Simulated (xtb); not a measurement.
## Run report: Ge3PH8, geometry relaxation (part 1 of 4)

- system: Ge3PH8, multiplicity 2, SMILES [PH2][GeH][GeH2][GeH3]
- method: GFN2-xTB (xtb 6.7.1)

The geometry comes from this level: GFN2-xTB.

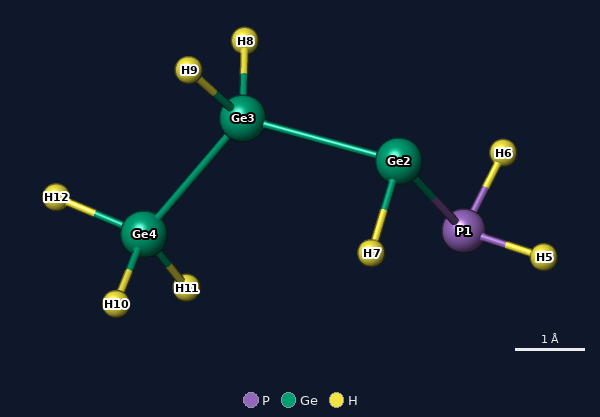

*The structure as given in the input (ball-and-stick view, seen at a tilt; atoms are numbered from 1 in the order of the input). Sticks mark near contacts.*

Bond lengths as drawn: Ge–Ge 2.41 to 2.49 Å, Ge–H 1.50 to 1.59 Å, Ge–P 2.32 Å and H–P 1.39 Å.

Key numbers:

```tsv
quantity	value
outcome	converged
electrons treated	25
total energy	−12.362683 hartree
dispersion energy	−0.009658 hartree
basis functions	48
dipole moment	1.60 D
hardware	1 thread of Intel Xeon @ 2.50GHz (Skylake/Cascade Lake), 189 GiB of memory available, shared host
wall time	0.52 s
peak memory	0.07 GiB
```

The record of the run, not the program, notes: no spin polarisation: high-spin states lie too high.

Input (struc.tmol):
```
$coord
     -4.189560612818      2.960369357794     -0.480349483619  p
     -0.752054305817      3.063491712415      2.248490629386  ge
      1.180587499099     -1.203188623549      1.910154064033  ge
      2.384720985710     -2.766124409443     -2.191477592206  ge
     -4.820937008317      5.492016549694     -0.228165532287  h
     -5.958004114765      2.202419106468      1.304610224658  h
      1.111518009244      4.440913084654      0.337070448849  h
     -0.505463943815     -3.227179789330      3.110980529926  h
      3.493120946848     -1.519868927514      3.613024069456  h
      4.541503206268     -1.324357862660     -3.346440405055  h
      0.292945343839     -2.631934957334     -4.105392211227  h
      3.221605097262     -5.486536343932     -2.172504741915  h
$end
```

Command:
```bash
xtb --opt vtight -u 1 --gfn 2 -P 1 -- struc.tmol | tee struc.out
```

What the program printed:
```
* xtb version 6.7.1
   ID    Z sym.   atoms
    1   15 p      1
    2   32 ge     2-4
    3    1 h      5-12

           -------------------------------------------------
          |                Calculation Setup                |
           -------------------------------------------------

          program call               : xtb --opt vtight -u 1 --gfn 2 -P 1 -- struc.tmol
          coordinate file            : struc.tmol
          omp threads                :                     1

           -------------------------------------------------
          |                 G F N 2 - x T B                 |
           -------------------------------------------------

      * Hamiltonian:
        H0-scaling (s, p, d)           1.850000    2.230000    2.230000
        zeta-weighting                 0.500000
      * Dispersion:
        s8                             2.700000
        a1                             0.520000
        a2                             5.000000
        s9                             5.000000
      * Repulsion:
        kExp                           1.500000    1.000000
        rExp                           1.000000
      * Coulomb:
        alpha                          2.000000
        third order                    shell-resolved
        anisotropic                    true
        a3                             3.000000
        a5                             4.000000
        cn-shift                       1.200000
        cn-exp                         4.000000
        max-rad                        5.000000

          ...................................................
          :                      SETUP                      :
          :.................................................:
          :  # basis functions                  48          :
          :  # atomic orbitals                  44          :
          :  # shells                           20          :
          :  # electrons                        25          :
          :  max. iterations                   250          :
          :  Hamiltonian                  GFN2-xTB          :
          :  restarted?                      false          :
          :  GBSA solvation                  false          :
          :  PC potential                    false          :
          :  electronic temp.          300.0000000     K    :
          :  accuracy                    1.0000000          :
          :  -> integral cutoff          0.2500000E+02      :
          :  -> integral neglect         0.1000000E-07      :
          :  -> SCF convergence          0.1000000E-05 Eh   :
          :  -> wf. convergence          0.1000000E-03 e    :
          :  Broyden damping             0.4000000          :
          :  net charge                          0          :
          :  unpaired electrons                  1          :
          ...................................................

 iter      E             dE          RMSdq      gap      omega  full diag
   1    -12.3947185 -0.123947E+02  0.646E+00    4.03       0.0  T
   2    -12.3602971  0.344214E-01  0.611E+00    3.63       1.0  T
   3    -12.4052479 -0.449508E-01  0.376E+00    3.90       1.0  T
   4    -12.4084546 -0.320662E-02  0.215E+00    3.82       1.0  T
   5    -12.4182193 -0.976474E-02  0.955E-01    3.79       1.0  T
   6    -12.4211835 -0.296414E-02  0.272E-01    3.79       1.0  T
   7    -12.4212428 -0.593014E-04  0.118E-01    3.80       1.0  T
   8    -12.4212590 -0.162894E-04  0.430E-02    3.80       1.0  T
   9    -12.4212605 -0.146267E-05  0.253E-02    3.80       1.1  T
  10    -12.4212611 -0.637197E-06  0.769E-03    3.80       3.8  T
  11    -12.4212612 -0.213169E-07  0.555E-03    3.80       5.2  T
  12    -12.4212612 -0.300126E-07  0.122E-03    3.80      23.7  T
  13    -12.4212612 -0.143473E-08  0.534E-04    3.80      54.1  T
  14    -12.4212612 -0.260895E-09  0.132E-04    3.80     217.9  T

   *** convergence criteria satisfied after 14 iterations ***

         #    Occupation            Energy/Eh            Energy/eV
      -------------------------------------------------------------
         1        2.0000           -0.6611949             -17.9920
       ...           ...                  ...                  ...
         7        2.0000           -0.4436857             -12.0733
         8        2.0000           -0.4411778             -12.0051
         9        2.0000           -0.4338271             -11.8050
        10        2.0000           -0.4124924             -11.2245
        11        2.0000           -0.4103757             -11.1669
        12        2.0000           -0.3847906             -10.4707
        13        1.0000           -0.3453641              -9.3978 (HOMO)
        14                         -0.2057798              -5.5996 (LUMO)
        15                         -0.1913217              -5.2061
        16                         -0.1853712              -5.0442
        17                         -0.1619731              -4.4075
        18                         -0.1415969              -3.8530
       ...                                ...                  ...
        44                          1.7523834              47.6848
      -------------------------------------------------------------
                  HL-Gap            0.1395843 Eh            3.7983 eV
             Fermi-level           -0.3203246 Eh           -8.7165 eV

 SCC (total)                   0 d,  0 h,  0 min,  0.027 sec
 SCC setup                      ...        0 min,  0.000 sec (  0.559%)
 Dispersion                     ...        0 min,  0.000 sec (  0.282%)
 classical contributions        ...        0 min,  0.000 sec (  0.110%)
 integral evaluation            ...        0 min,  0.004 sec ( 14.060%)
 iterations                     ...        0 min,  0.015 sec ( 54.194%)
 molecular gradient             ...        0 min,  0.008 sec ( 29.500%)
 printout                       ...        0 min,  0.000 sec (  1.199%)

         :::::::::::::::::::::::::::::::::::::::::::::::::::::
         ::                     SUMMARY                     ::
         :::::::::::::::::::::::::::::::::::::::::::::::::::::
         :: total energy             -12.362629354989 Eh    ::
         :: gradient norm              0.000667153094 Eh/a0 ::
         :: HOMO-LUMO gap              3.798282526554 eV    ::
         ::.................................................::
         :: SCC energy               -12.421234714035 Eh    ::
         :: -> isotropic ES           -0.009991475133 Eh    ::
         :: -> anisotropic ES          0.001525293952 Eh    ::
         :: -> anisotropic XC          0.003525442342 Eh    ::
         :: -> dispersion             -0.009665935891 Eh    ::
         :: repulsion energy           0.058605359046 Eh    ::
         :: add. restraining           0.000000000000 Eh    ::
         :: total charge               0.000000000000 e     ::
         :::::::::::::::::::::::::::::::::::::::::::::::::::::

      -----------------------------------------------------------
     |                   =====================                   |
     |                        A N C O P T                        |
     |                   =====================                   |
     |               Approximate Normal Coordinate               |
     |                Rational Function Optimizer                |
      -----------------------------------------------------------
      -----------------------------------------------------------
     |                   =====================                   |
     |                        A N C O P T                        |
     |                   =====================                   |
     |               Approximate Normal Coordinate               |
     |                Rational Function Optimizer                |
      -----------------------------------------------------------

          ...................................................
          :                      SETUP                      :
          :.................................................:
          :   optimization level         verytight          :
          :   max. optcycles                   240          :
          :   ANC micro-cycles                  20          :
          :   degrees of freedom                30          :
          :.................................................:
          :   RF solver                   davidson          :
          :   write xtbopt.log                true          :
          :   linear?                        false          :
          :   energy convergence         0.1000000E-06 Eh   :
          :   grad. convergence          0.2000000E-03 Eh/α :
          :   maxmium RF displ.          1.0000000          :
          :   Hlow (freq-cutoff)         0.1000000E-01      :
          :   Hmax (freq-cutoff)         5.0000000          :
          :   S6 in model hess.         20.0000000          :
          ...................................................

generating ANC from exact Hessian ...
Using Lindh-Hessian (1995)
 Shifting diagonal of input Hessian by    1.0446572030107857E-002
 Lowest  eigenvalues of input Hessian
    0.010000    0.010042    0.010120    0.010214    0.000000    0.000000
    0.000000    0.000000    0.000000    0.000000    0.010628    0.011083
    0.011420    0.011614    0.011821    0.012077    0.012686    0.012767
 Highest eigenvalues
    0.365683    0.407287    0.483054    0.486937    0.670112    0.690487

........................................................................
.............................. CYCLE    1 ..............................
........................................................................

 iter      E             dE          RMSdq      gap      omega  full diag
   1    -12.4212612 -0.124213E+02  0.120E-05    3.80       0.0  T
   2    -12.4212612  0.515143E-13  0.813E-06    3.80    3552.9  T
   3    -12.4212612 -0.586198E-13  0.854E-06    3.80    3381.9  T
     SCC iter.                  ...        0 min,  0.004 sec
     gradient                   ...        0 min,  0.008 sec
 * total energy  :   -12.3626294 Eh     change       -0.1908163E-10 Eh
   gradient norm :     0.0006619 Eh/α   predicted     0.0000000E+00 (-100.00%)
   displ. norm   :     0.0366288 α      lambda       -0.1144664E-04
   maximum displ.:     0.0185771 α      in ANC's #12, #13, #20, ...

........................................................................
.............................. CYCLE    2 ..............................
........................................................................

 iter      E             dE          RMSdq      gap      omega  full diag
   1    -12.4212548 -0.124213E+02  0.142E-01    3.81       0.0  T
   2    -12.4212471  0.765609E-05  0.844E-02    3.82       1.0  T
   3    -12.4212447  0.240948E-05  0.100E-01    3.81       1.0  T
   4    -12.4212583 -0.136186E-04  0.276E-02    3.82       1.0  T
   5    -12.4212601 -0.174850E-05  0.267E-02    3.82       1.1  T
   6    -12.4212615 -0.145214E-05  0.990E-03    3.81       2.9  T
   7    -12.4212616 -0.989401E-07  0.461E-03    3.82       6.3  T
   8    -12.4212617 -0.256686E-07  0.252E-03    3.81      11.4  T
   9    -12.4212617 -0.539868E-08  0.109E-03    3.81      26.5  T
  10    -12.4212617 -0.132685E-08  0.214E-04    3.81     134.8  T
  11    -12.4212617 -0.500311E-10  0.587E-05    3.81     491.5  T
     SCC iter.                  ...        0 min,  0.012 sec
     gradient                   ...        0 min,  0.008 sec
 * total energy  :   -12.3626222 Eh     change        0.7184878E-05 Eh
   gradient norm :     0.0014421 Eh/α   predicted    -0.5727999E-05 (-179.72%)
   displ. norm   :     0.0235000 α      lambda       -0.1553392E-04
   maximum displ.:     0.0151737 α      in ANC's #12, #13, #15, ...

........................................................................
.............................. CYCLE    3 ..............................
........................................................................

 iter      E             dE          RMSdq      gap      omega  full diag
   1    -12.4213136 -0.124213E+02  0.100E-01    3.80       0.0  T
   2    -12.4213101  0.358126E-05  0.579E-02    3.80       1.0  T
   3    -12.4213067  0.336720E-05  0.742E-02    3.80       1.0  T
   4    -12.4213146 -0.793680E-05  0.211E-02    3.80       1.4  T
   5    -12.4213160 -0.136843E-05  0.185E-02    3.80       1.6  T
   6    -12.4213166 -0.640180E-06  0.703E-03    3.80       4.1  T
   7    -12.4213167 -0.437284E-07  0.363E-03    3.80       8.0  T
   8    -12.4213167 -0.157763E-07  0.176E-03    3.80      16.4  T
   9    -12.4213167 -0.259896E-08  0.753E-04    3.80      38.4  T
  10    -12.4213167 -0.632507E-09  0.145E-04    3.80     199.4  T
     SCC iter.                  ...        0 min,  0.010 sec
     gradient                   ...        0 min,  0.009 sec
 * total energy  :   -12.3626338 Eh     change       -0.1162205E-04 Eh
   gradient norm :     0.0003671 Eh/α   predicted    -0.7766980E-05 ( -33.17%)
   displ. norm   :     0.0254695 α      lambda       -0.4260522E-05
   maximum displ.:     0.0114784 α      in ANC's #13, #4, #2, ...

........................................................................
.............................. CYCLE    4 ..............................
........................................................................

 iter      E             dE          RMSdq      gap      omega  full diag
   1    -12.4212487 -0.124212E+02  0.619E-02    3.81       0.0  T
   2    -12.4212480  0.745478E-06  0.386E-02    3.81       1.0  T
   3    -12.4212460  0.191623E-05  0.423E-02    3.81       1.0  T
   4    -12.4212491 -0.304469E-05  0.995E-03    3.81       2.9  T
   5    -12.4212494 -0.283750E-06  0.498E-03    3.81       5.8  T
   6    -12.4212494 -0.391740E-07  0.116E-03    3.81      24.8  T
   7    -12.4212494 -0.159112E-08  0.514E-04    3.81      56.2  T
   8    -12.4212494 -0.317163E-09  0.297E-04    3.81      97.2  T
     SCC iter.                  ...        0 min,  0.009 sec
     gradient                   ...        0 min,  0.008 sec
 * total energy  :   -12.3626327 Eh     change        0.1101314E-05 Eh
   gradient norm :     0.0007439 Eh/α   predicted    -0.2130737E-05 (-293.47%)
   displ. norm   :     0.0187010 α      lambda       -0.5191072E-05
   maximum displ.:     0.0086575 α      in ANC's #4, #13, #2, ...

........................................................................
.............................. CYCLE    5 ..............................
........................................................................

 iter      E             dE          RMSdq      gap      omega  full diag
   1    -12.4212922 -0.124213E+02  0.538E-02    3.80       0.0  T
   2    -12.4212918  0.388381E-06  0.329E-02    3.80       1.0  T
   3    -12.4212902  0.162590E-05  0.361E-02    3.80       1.0  T
   4    -12.4212926 -0.237998E-05  0.524E-03    3.80       5.5  T
   5    -12.4212926 -0.967288E-08  0.458E-03    3.80       6.3  T
   6    -12.4212927 -0.623513E-07  0.128E-03    3.80      22.5  T
   7    -12.4212927 -0.315070E-08  0.371E-04    3.80      77.7  T
   8    -12.4212927  0.608544E-10  0.283E-04    3.80     101.9  T
     SCC iter.                  ...        0 min,  0.008 sec
     gradient                   ...        0 min,  0.008 sec
 * total energy  :   -12.3626374 Eh     change       -0.4754388E-05 Eh
   gradient norm :     0.0002775 Eh/α   predicted    -0.2596174E-05 ( -45.39%)
   displ. norm   :     0.0336649 α      lambda       -0.3560170E-05
   maximum displ.:     0.0197137 α      in ANC's #4, #2, #1, ...

........................................................................
.............................. CYCLE    6 ..............................
........................................................................

 iter      E             dE          RMSdq      gap      omega  full diag
   1    -12.4213045 -0.124213E+02  0.451E-02    3.80       0.0  T
   2    -12.4213039  0.585217E-06  0.278E-02    3.80       1.0  T
   3    -12.4213004  0.346916E-05  0.379E-02    3.80       1.0  T
   4    -12.4213047 -0.432210E-05  0.684E-03    3.80       4.2  T
   5    -12.4213049 -0.144807E-06  0.235E-03    3.80      12.3  T
   6    -12.4213049 -0.806796E-08  0.753E-04    3.80      38.3  T
   7    -12.4213049  0.267455E-09  0.415E-04    3.80      69.6  T
     SCC iter.                  ...        0 min,  0.010 sec
     gradient                   ...        0 min,  0.009 sec
 * total energy  :   -12.3626391 Eh     change       -0.1654385E-05 Eh
   gradient norm :     0.0007298 Eh/α   predicted    -0.1781849E-05 (   7.70%)
   displ. norm   :     0.0386919 α      lambda       -0.4013706E-05
   maximum displ.:     0.0230345 α      in ANC's #4, #2, #1, ...
```
